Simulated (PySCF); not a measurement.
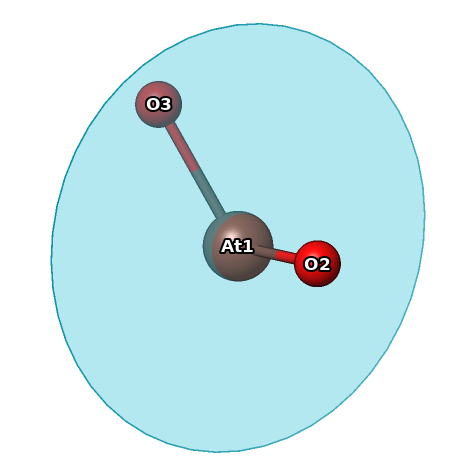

A disc through the centre of mass is drawn in. Atoms fade into the background with distance from the viewer. State: charge +1, singlet. The computed structure is the end point of a PBE0/def2-TZVP with core potentials optimisation.

Is the plane of the disc a mirror plane of the structure?

No. The point group is C2v, with 1 C2 axis and 2 mirror planes, and this plane isn't one of its mirror planes.

Run time: the calculation behind this (3 atoms in its input) took 16 s (wall time) on 4 threads (processor not recorded).
